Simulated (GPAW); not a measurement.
# Ag chain with a P atom bridging one bond: current against bias, fitted and tested on a withheld row

System: Ag chain with a P atom bridging one bond, 14 Ag and 1 P in the cell. Cell as run: a = 9.000, b = 9.000, c = 37.440 Å, angles 90.0, 90.0, 90.0°, 15 atoms. From the study “A Ag chain with a P atom bridging one bond: relaxation, then transmission at several levels”.

Method: GPAW LCAO, PAW setups; relaxation of the junction within the symmetry of its start, lead ends held; GPAW LCAO, PAW setups; Landauer transmission from Green's functions with principal layers (ASE), zero bias (GPAW 26.7.0). Settings shared by all rows: DZP basis, PBE, grid spacing 0.2 Å, smearing width 0.1 eV, energies (-2, 2, 0.025) eV, broadening 0.0001 eV, 1×1×2 SCF mesh, 11 k-points along the leads, period 10.64 Å, temperature 300 K. The leads kept an estimated spacing and the cell its length, so the junction may be under some tension or compression. The geometry comes from the orbital basis, which tends to overbind, and kept the symmetry of the start, so a structure of lower symmetry may lie lower. The run had no spin polarisation, so a magnetic state, which chains and small molecules with open shells often have, wasn't tested. The currents use the zero-bias T(E) throughout, which holds only while the bias is small against the distance to the nearest feature.

Current through one cell, from the zero-bias transmission. not self-consistent under bias; the bias window is split evenly.

Computed values, one withheld:

```csv
bias (V),current (μA)
0.1,5.42
0.2,10.81
0.5,26.66
1,51.10
1.5,?
2,87.96
```

**Question.** Fit the rows given and predict the current at bias = 1.5 V.

**Law.** With a transmission fixed at zero bias and a window split evenly, the current is odd in the bias: the first term is the conductance and the next ones follow the change of the transmission across the window. In symbols, I = c1 V + c3 V³ + c5 V⁵, with current in μA.

**Fit.** Least squares on 5 rows gives c1 = 54.1245, c3 = -3.1889 and c5 = 0.1632.

```csv
bias (V),computed,fit,computed − fit
0.1,5.42,5.409,0.011
0.2,10.81,10.799,0.011
0.5,26.66,26.669,-0.009
1,51.10,51.099,0.001
2,87.96,87.960,0.000
```

In this fit the linear term is a conductance of 0.699 G₀ (G₀ = 77.48 μS).

**Prediction.** At bias = 1.5 V the law predicts 71.664 μA. The computed value is 72.20 μA, 0.536 above the prediction (0.7 % of it). The row lies between fitted rows, so this is an interpolation. The miss is 69 times the rms residual of the fit, 0.008.

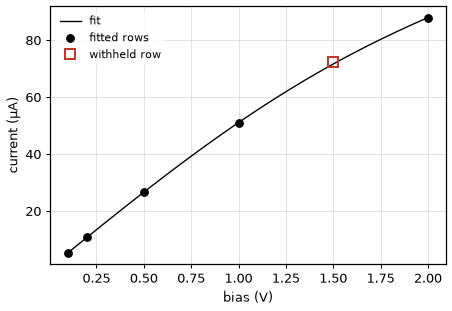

The rows, the fitted law and the withheld row.

Run time: 1.9 min on 1 thread of Arm Neoverse V1, shared host (GPAW, transmission, PBE, LCAO, Ag14P, 15 atoms, k-mesh 1×1×2, basis dzp, transverse mesh 1×1).

[Logs are printed without paths, hosts, clocks, repeated set-up lines and the standing remarks that a program may print on its own settings, such as how far it seeks lower states.]

[Hosts, paths, dates, database ids (printed as entryN), source tags and the programs' standing remarks are cut or masked in the printed files.]
